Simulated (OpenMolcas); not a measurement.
Ce³⁺ complex: multiconfigurational calculation

- system: Ce³⁺ with 6 ligands (F; octahedron, 2.32 Å), neutralised by 6 outer point charges of +0.5 e, whose field is part of the energies.
- method: state-averaged CASSCF, active space 1 electron in the shell 4f, basis ANO-RCC-VDZP on the metal and ANO-RCC-VDZP on the ligands, DKH2 scalar Hamiltonian, spin-orbit coupling by RASSI with atomic mean-field integrals (OpenMolcas)

The input:
```
&GATEWAY
Coord
7

Ce 0.0 0.0 0.0
F 2.320000 0.000000 0.000000
F 0.000000 2.320000 0.000000
F -2.320000 0.000000 0.000000
F 0.000000 -2.320000 0.000000
F 0.000000 0.000000 2.320000
F 0.000000 0.000000 -2.320000
Basis=Ce.ANO-RCC-VDZP,F.ANO-RCC-VDZP
Group=XYZ
NoMove
AngMom=0.0 0.0 0.0
AMFI
RICD
XField
3 Angstrom 0
5.120000 0.000000 0.000000 0.500000
0.000000 5.120000 0.000000 0.500000
0.000000 0.000000 5.120000 0.500000
&SEWARD
&RASSCF
FileOrb=start.orb
Symmetry=2
Spin=2
nActEl=1 0 0
Inactive=30 27
Ras2=0 7
CIRoot=7 7 1
SDav=7
CIMx=300
Iter=150 100
PrWF=0.3
OrbListing=Nothing
MaxOrb=0
LevShft=1.0
>>> COPY $Project.JobIph JOB001
&RASSI
NrOfJobIphs=1 7
1 2 3 4 5 6 7
IphNames
JOB001
EJob
SpinOrbit
DIPRint=1.0
SOCoupling=1000.0
Subsets=2
Property=9
'ANGMOM' 1 'ANGMOM' 2 'ANGMOM' 3 'MLTPL  1' 1 'MLTPL  1' 2 'MLTPL  1' 3
'AMFI' 1 'AMFI' 2 'AMFI' 3
SOProperty=3
'ANGMOM' 1 'ANGMOM' 2 'ANGMOM' 3
```

The file start.orb holds starting orbitals from an earlier step. A driver script formed the levels outside the program, from RASSI's spin-orbit matrix and the active-space energies, averaged over the components of each term or state.

Hardware: 1 thread of Arm Neoverse V1, 24 GiB of memory available, shared host.

Launched with:
```bash
OMP_NUM_THREADS=1 MOLCAS_MEM=2457 MOLCAS_PROJECT=a pymolcas a.inp > a.log  # once for each step of the input, in one work folder
```

Log (extracts):
```
--- SEWARD ---
Basis set label: CE.ANO-RCC...7S6P4D2F1G.

      Electronic valence basis set:
      ------------------
      Associated Effective Charge  58.000000 au
      Associated Actual Charge     58.000000 au
      Nuclear Model: Point charge

      Shell  nPrim  nBasis  Cartesian Spherical Contaminant
         s      25       7        X
         p      22       6        X
         d      15       4                 X
         f      11       2                 X
         g       4       1                 X
                  Relativistic Douglas-Kroll-Hess integrals:
                    - DKH order of Hamiltonian: 2
                    - DKH order of Properties : 0
                  Atomic mean-field integrals
--- RASSCF ---
Wave function specifications:
      -----------------------------

      Number of closed shell electrons         114
      Number of electrons in active shells       1
      Max number of holes in RAS1 space          0
      Max nr of electrons in RAS3 space          0
      Number of inactive orbitals               57
      Number of active orbitals                  7
      Number of secondary orbitals              88
      Spin quantum number                      0.5
      State symmetry                             2
Orbital specifications:
      -----------------------

      Symmetry species                           1   2
                                                ag  au
      Frozen orbitals                            0   0
      Inactive orbitals                         30  27
      Active orbitals                            0   7
      RAS1 orbitals                              0   0
      RAS2 orbitals                              0   7
      RAS3 orbitals                              0   0
      Secondary orbitals                        48  40
      Deleted orbitals                           0   0
      Number of basis functions                 78  74
      Number of CSFs                             7
      Number of root(s) required                 7
      Iter CI   SX   CI       RASSCF       Energy    max ROT     max BLB   max BLB  Level Ln srch  Step   QN
          iter iter root      energy       change     param      element    value   shift minimum  type update
 Nr of preliminary CI iterations:   1
      Total energies have been shifted. Add                -9000.00 au
        1   1    9    0  -451.03620052    0.00E+00  -5.61E-02   26  68 2 -3.33E-01*  0.92   0.00    SX    NO
        2   1    9    0  -451.78414214   -7.48E-01*  3.00E-02   30  33 1  1.19E-01*  1.02   0.00    SX    NO
        3   1    9    0  -451.84313509   -5.90E-02*  1.53E-02   30  33 1  6.13E-02*  1.06   0.00    SX    NO
        4   1    8    0  -451.85613966   -1.30E-02* -9.08E-03   30  33 1  3.68E-02*  1.07   0.00    SX    NO
        5   1    8    0  -451.86061920   -4.48E-03*  1.26E-02   30  33 1  2.20E-02*  1.08   2.50    LS   YES
        6   1    8    0  -451.86315433   -2.54E-03* -1.62E-03   27  70 1 -5.25E-03*  1.09   1.08    QN   YES
        7   1    7    0  -451.86338715   -2.33E-04* -1.37E-03   15  42 2 -3.20E-03*  1.09   1.86    LS   YES
        8   1    7    0  -451.86345039   -6.32E-05* -8.16E-04   30  33 1 -2.20E-03*  1.09   1.01    QN   YES
        9   1    7    0  -451.86347933   -2.89E-05*  4.62E-04   15  42 2 -1.06E-03*  1.09   1.57    LS   YES
       10   1    7    0  -451.86348370   -4.37E-06* -3.68E-04   27  70 1  1.11E-03*  1.09   1.00    QN   YES
       11   1    6    0  -451.86348998   -6.28E-06* -4.24E-04   24  66 2  5.55E-04*  1.09   2.15    LS   YES
       12   1    6    0  -451.86349250   -2.52E-06*  7.86E-05    9  47 2  2.48E-04*  1.09   1.00    QN   YES
       13   1    6    0  -451.86349303   -5.36E-07*  6.71E-05   10  45 2  1.10E-04*  1.09   1.85    LS   YES
       14   1    5    0  -451.86349319   -1.57E-07*  1.83E-05    9  47 2 -1.12E-04*  1.09   1.06    QN   YES
       15   1    5    0  -451.86349323   -4.27E-08* -1.56E-05   12  31 2 -3.54E-05   1.09   1.69    QN   YES
       16   1    4    0  -451.86349325   -1.54E-08* -5.74E-06   23  66 2  1.52E-05   1.09   1.13    QN   YES
       17   1    4    0  -451.86349325   -1.75E-09   3.84E-06    9  47 2  8.52E-06   1.09   1.56    QN   YES
      Convergence after 17 iterations
       18   1    4    0  -451.86349325   -9.04E-10   3.84E-06   10  42 2 -3.64E-06   1.09   1.56    QN   YES
      Natural orbitals and occupation numbers for root  1
      sym 2:   0.000000   1.000000  -0.000000  -0.000000  -0.000000  -0.000000  -0.000000
      Natural orbitals and occupation numbers for root  2
      sym 2:  -0.000000   0.000000   0.000000  -0.000000   0.000000   1.000000   0.000000
      Natural orbitals and occupation numbers for root  3
      sym 2:   0.000000  -0.000000   1.000000   0.000000   0.000000   0.000000  -0.000000
::    RASSCF root number  1 Total energy:  -9451.86824485
::    RASSCF root number  2 Total energy:  -9451.86536070
::    RASSCF root number  3 Total energy:  -9451.86536070
::    RASSCF root number  4 Total energy:  -9451.86536070
::    RASSCF root number  5 Total energy:  -9451.86004193
::    RASSCF root number  6 Total energy:  -9451.86004193
::    RASSCF root number  7 Total energy:  -9451.86004193
--- RASSI ---
SPIN-FREE ENERGIES:
  (Shifted by EMIN (a.u.) =      -9451.8682448506)

 SF State       Relative EMIN(au)   Rel lowest level(eV)    D:o, cm**(-1)

     1             0.0000000000        0.0000000000              0.0000
     2             0.0028841511        0.0784817497            632.9980
     3             0.0028841511        0.0784817497            632.9980
     4             0.0028841511        0.0784817497            632.9980
     5             0.0082029162        0.2232127203           1800.3320
     6             0.0082029162        0.2232127203           1800.3320
     7             0.0082029162        0.2232127203           1800.3320
     Dipole printing threshold changed to   1.00000000E+00
Eigenvalues of complex Hamiltonian:
   -----------------------------------
  (Shifted by EMIN (a.u.) =      -9451.8682448506)

 SO State       Relative EMIN(au)   Rel lowest level(eV)    D:o, cm**(-1)

     1            -0.0046923925        0.0000000000              0.0000
     2            -0.0046923925        0.0000000000              0.0000
     3            -0.0005295990        0.1132753820            913.6276
     4            -0.0005295990        0.1132753820            913.6276
     5            -0.0005295990        0.1132753832            913.6276
     6            -0.0005295990        0.1132753832            913.6276
     7             0.0060367306        0.2919543142           2354.7703
     8             0.0060367306        0.2919543142           2354.7703
     9             0.0101047666        0.4026512128           3247.6010
    10             0.0101047667        0.4026512143           3247.6011
    11             0.0101047666        0.4026512128           3247.6010
    12             0.0101047667        0.4026512143           3247.6011
    13             0.0127665285        0.4750814449           3831.7903
    14             0.0127665285        0.4750814449           3831.7903
Weights of the five most important spin-orbit-free states for each spin-orbit state.

 SO State  Total energy (au)           Spin-free states, spin, and weights
 -------------------------------------------------------------------------------------------------------
    1        -0.004692       1 0.5  0.5626    2 0.5  0.1458    4 0.5  0.1458    3 0.5  0.1458    6 0.5  0.0000
    2        -0.004692       1 0.5  0.5626    2 0.5  0.1458    4 0.5  0.1458    3 0.5  0.1458    6 0.5  0.0000
    3        -0.000530       3 0.5  0.2971    5 0.5  0.2502    4 0.5  0.2217    6 0.5  0.1190    2 0.5  0.0878
    4        -0.000530       3 0.5  0.2971    5 0.5  0.2502    4 0.5  0.2217    6 0.5  0.1190    2 0.5  0.0878
    5        -0.000530       2 0.5  0.3166    7 0.5  0.2381    4 0.5  0.1827    6 0.5  0.1432    3 0.5  0.1073
    6        -0.000530       2 0.5  0.3166    7 0.5  0.2381    4 0.5  0.1827    6 0.5  0.1432    3 0.5  0.1073
    7         0.006037       1 0.5  0.4374    3 0.5  0.1875    4 0.5  0.1875    2 0.5  0.1875    6 0.5  0.0000
    8         0.006037       1 0.5  0.4374    3 0.5  0.1875    4 0.5  0.1875    2 0.5  0.1875    6 0.5  0.0000
    9         0.010105       7 0.5  0.3799    2 0.5  0.1978    6 0.5  0.1967    4 0.5  0.1309    3 0.5  0.0647
   10         0.010105       5 0.5  0.3744    6 0.5  0.2077    3 0.5  0.1976    4 0.5  0.1314    2 0.5  0.0645
   11         0.010105       7 0.5  0.3791    6 0.5  0.1984    2 0.5  0.1981    4 0.5  0.1299    3 0.5  0.0654
   12         0.010105       5 0.5  0.3753    6 0.5  0.2060    3 0.5  0.1969    4 0.5  0.1323    2 0.5  0.0642
```

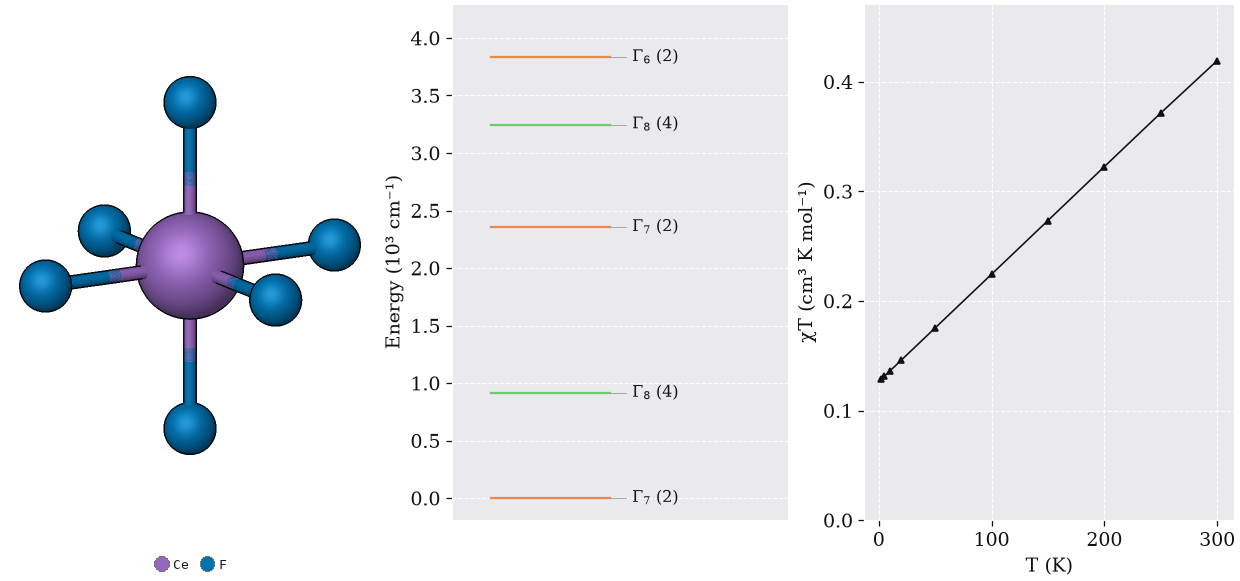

*Ce³⁺ (4f) with 6 ligands, F⁻, at 2.32 Å (arrangement: octahedron, Oh), neutralised by outer point charges of +0.5 e, and its levels and susceptibility. Labels give the representation in O, Td, D4 or D3 as the site allows (double group for half-integer spin) where it could be assigned and, in brackets, the degeneracy; spin-free states, where drawn, share the zero of the spin-orbit levels. Powder susceptibility by Van Vleck's formula.*

The ground level is Γ₇, a Kramers doublet, 100 % from states of spin multiplicity 2, effective J = 2.54, with |mJ| = 3/2 the largest share (82 %). Its principal g values are 1.16, 1.16 and 1.16, isotropic. The next level lies at 914 cm⁻¹ (Γ₈). The lowest J multiplet spreads over 914 cm⁻¹. χT is 0.128 cm³ K mol⁻¹ at 2 K and 0.419 at 300 K, an effective moment of 1.83 μB. The active orbitals hold 99 to 100 % metal character (Löwdin), and the Mulliken charge of the metal is +2.31.

Results in brief:

| quantity | value |
| --- | --- |
| outcome | converged |
| energy of the lowest spin-free term | −9451.86824 hartree |
| energy of the lowest spin-orbit level | −9451.87294 hartree |
| largest spread among components of a term | 0.0 cm⁻¹ |
| wall time | 16 s |
| peak memory | 0.6 GiB |

Remarks:

Limits: distances are set from ionic radii, not optimised.
